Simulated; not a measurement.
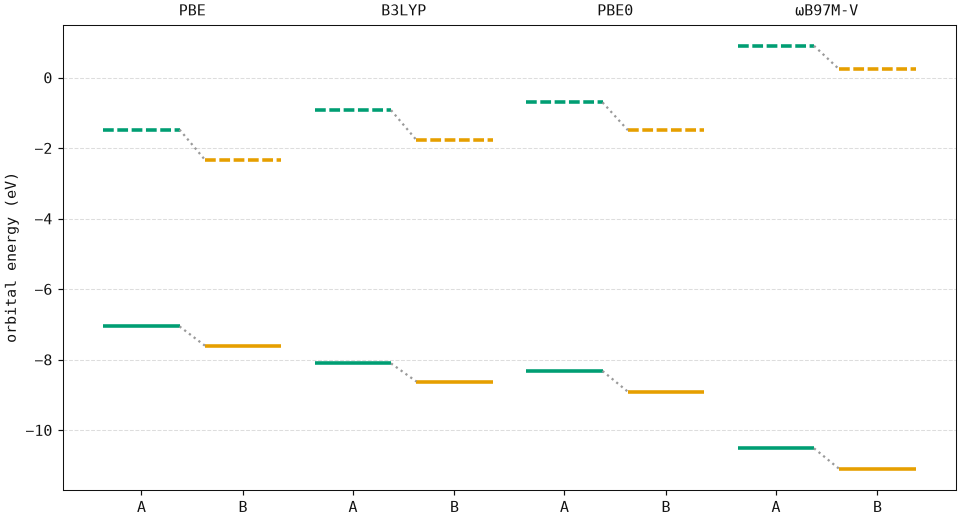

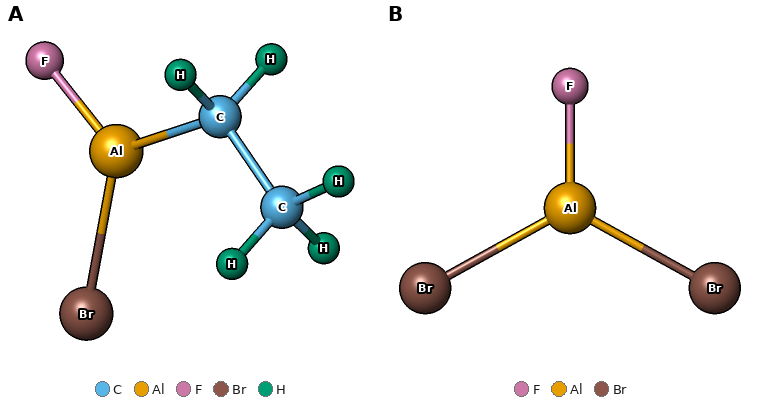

One change: A, C₂H₅AlBrF (SMILES C[CH2][Al]([F])[Br]), becomes B, AlBr₂F (SMILES [F][Al]([Br])[Br]). C₂H₅ on Al is replaced by Br. HOMO (solid) and LUMO (dashed) computed in def2-TZVPP at PBE0-D4/def2-TZVP geometries, both minima by their frequencies, gas phase. Empty levels above zero depend strongly on the basis.

### What does the change do to HOMO and LUMO?

PBE: the HOMO falls by 0.55 eV, the LUMO falls by 0.86 eV, and the separation goes from 5.58 to 5.27 eV. B3LYP: the HOMO falls by 0.51 eV, the LUMO falls by 0.85 eV, and the separation goes from 7.18 to 6.85 eV. PBE0: the HOMO falls by 0.59 eV, the LUMO falls by 0.79 eV, and the separation goes from 7.62 to 7.42 eV. ωB97M-V: the HOMO falls by 0.59 eV, the LUMO falls by 0.67 eV, and the separation goes from 11.42 to 11.33 eV.

### Do the functionals agree on the effect?

They agree on the direction for both levels; the HOMO shift lies between −0.59 and −0.51 eV and the LUMO shift between −0.86 and −0.67 eV, while the separations themselves differ by up to 6.1 eV between functionals.

Note: one conformer of each flexible molecule.
